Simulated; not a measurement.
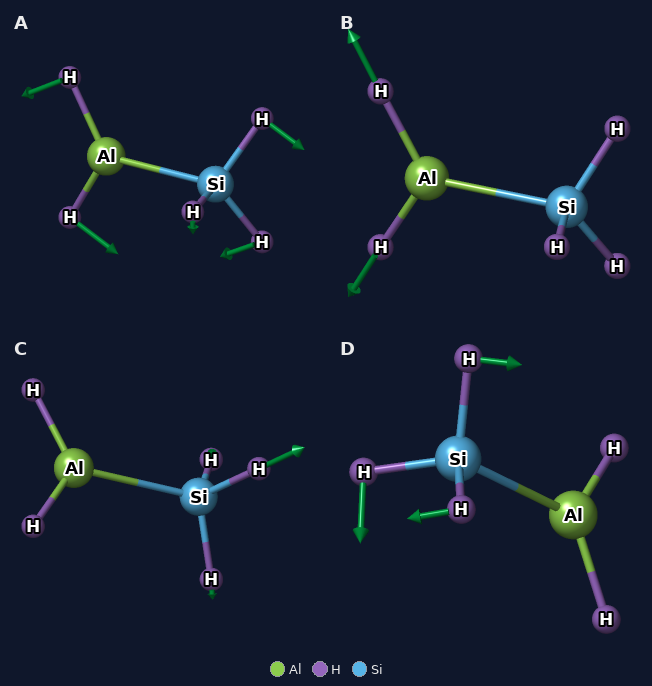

4 normal modes of one molecule or complex, as arrows. Harmonic vibrations computed with RKS PBE0-D4/def2-TZVP at a stationary point of the same level.

Question: Match the panels to the wavenumbers 316 cm⁻¹, 933 cm⁻¹, 1909 cm⁻¹, 2187 cm⁻¹.

Answer: A: 316 cm⁻¹, H–Al–Si bending
B: 1909 cm⁻¹, in-phase stretching of 2 Al–H bonds
C: 2187 cm⁻¹, Si–H stretching
D: 933 cm⁻¹, H–Si–H bending

Timing: the PBE0-D4/def2-TZVP vibrational analysis behind this (7 atoms in its input) needed 57 s of wall time on 2 threads of Intel Xeon Platinum 8259CL. The host was shared, so the time is rough. The program was a development build.
